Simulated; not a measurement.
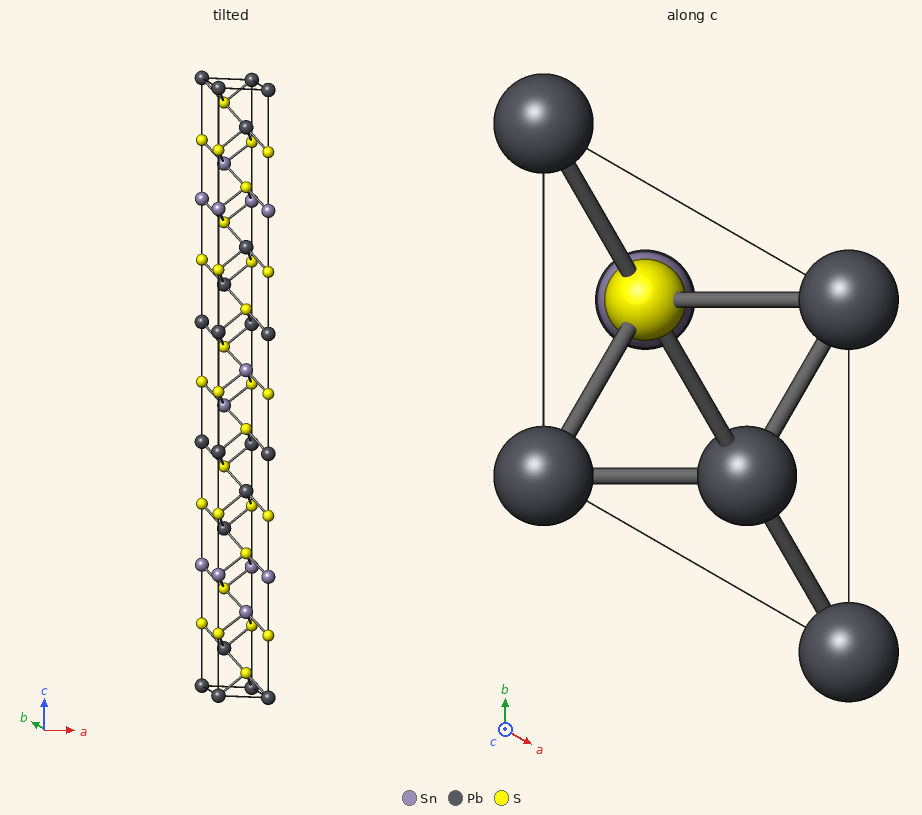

Crystal structure, ball-and-stick style, seen slightly off an axis and along the c axis. Lines trace the edges of the conventional unit cell.

Sn₂Pb₃S₅, space group R-3m (No. 166), a = 4.207 Å, b = 4.207 Å, c = 51.480 Å, α = 90.00°, β = 90.00°, γ = 120.00°. The initial geometry was a structure type filled with these elements by a generator (whether the compound takes this form wasn't checked). Earlier steps of the study, as a rule a relaxation of our own, may have changed the cell and positions, so they can lie some per cent off the listed ones. The program was used for an electronic-structure calculation on it.

This one geometry was computed with an electronic-structure code (DFT, plane waves, PAW) at three levels of theory: PBE, r2SCAN and LDA.

Q: Which level gives the highest pressure at this volume, and what does that say about its equilibrium volume?

A: Highest: PBE (0.0 GPa), which points to the largest equilibrium volume. Lowest, with the smallest volume: LDA (-4.5 GPa). Levels within 0.5 GPa of each other can't be told apart.

Q: How does the band gap change with the level of theory?

A: LDA: a metal; PBE: a gap of 0.04 eV, indirect; r2SCAN: a gap of 0.22 eV, indirect.

Q: Collect the results in a table.

A:
| level | cutoff (eV) | k-mesh of the run's cell | gap (eV) | pressure (GPa) |
| --- | --- | --- | --- | --- |
| PBE | 420 | 12×12×12 | 0.04 | 0.0 |
| r2SCAN | 500 | 12×12×12 | 0.22 | -1.0 |
| LDA | 420 | 12×12×12 | metal | -4.5 |

Gaps are taken on the k-mesh, the band path or extra points of each run.

Wall time of the runs with 10 atoms in the input: PBE single point, 3.3 min; LDA single point, 3.5 min; r2SCAN single point, 5.6 min. They ran on 4 threads of Arm Neoverse V2. Launch command: `dft run input.yaml --threads 4 --pin off --max-ram 8192MiB --backend cpu --events-out ev --progress --plain --runs-dir out`. This isn't a like-for-like benchmark. The hosts were shared, so the times are rough. The program was a development build.
